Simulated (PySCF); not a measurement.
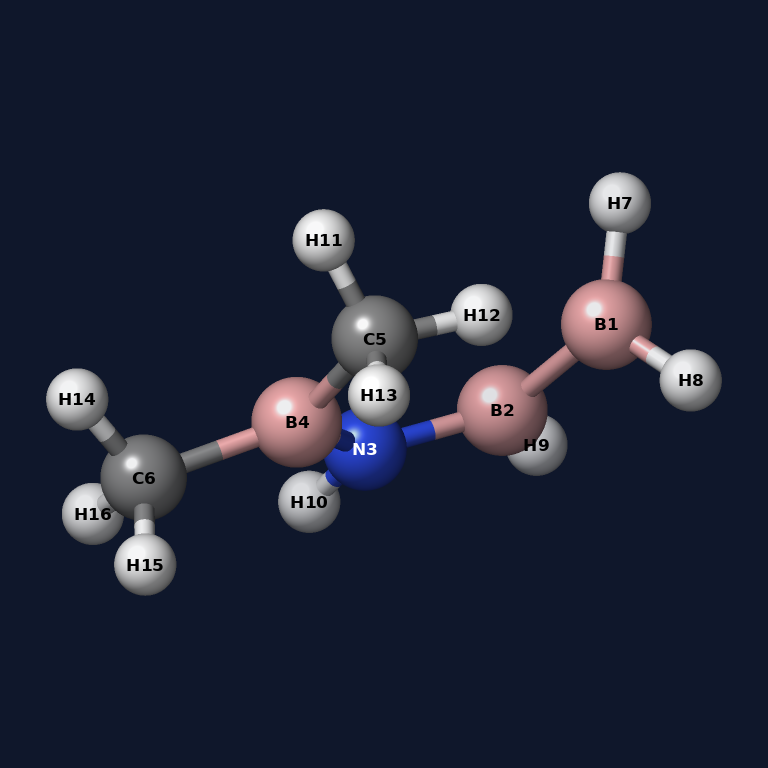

Computed geometry: GFN2-xTB optimisation. No frequency run is at hand to confirm it as a minimum. Electric field gradients from the ground-state density, PBE0/pcSseg-1 (PySCF 2.14.0), non-relativistic apart from any core potentials.

Give the largest field-gradient component, the quadrupole coupling constant and the asymmetry for 11B at B1 (Q = 40.59 mb), 11B at B2 (Q = 40.59 mb), 14N at N3 (Q = 20.44 mb), 11B at B4 (Q = 40.59 mb), 2H at H7 (Q = 2.86 mb), 2H at H8 (Q = 2.86 mb), 2H at H9 (Q = 2.86 mb), 2H at H10 (Q = 2.86 mb).

| atom | V_zz (a.u.) | e²qQ/h (MHz) | η |
| --- | --- | --- | --- |
| B1 | 0.648 | 6.18 | 0.17 |
| B2 | 0.512 | 4.88 | 0.29 |
| N3 | 0.306 | 1.47 | 0.07 |
| B4 | 0.482 | 4.59 | 0.11 |
| H7 | 0.238 | 0.160 | 0.16 |
| H8 | 0.237 | 0.160 | 0.17 |
| H9 | 0.228 | 0.153 | 0.06 |
| H10 | 0.401 | 0.269 | 0.10 |

The geometry is semi-empirical. Around B such bond lengths and angles can be off by a tenth of an ångström or more and by several degrees, and values that hang on the shape move with them.

The PBE0/pcSseg-1 NMR shielding run behind this (16 atoms in its input) took 21 s (wall time) on one thread of Arm Neoverse V1, with a peak memory of 0.71 GiB. The host was shared with other jobs.
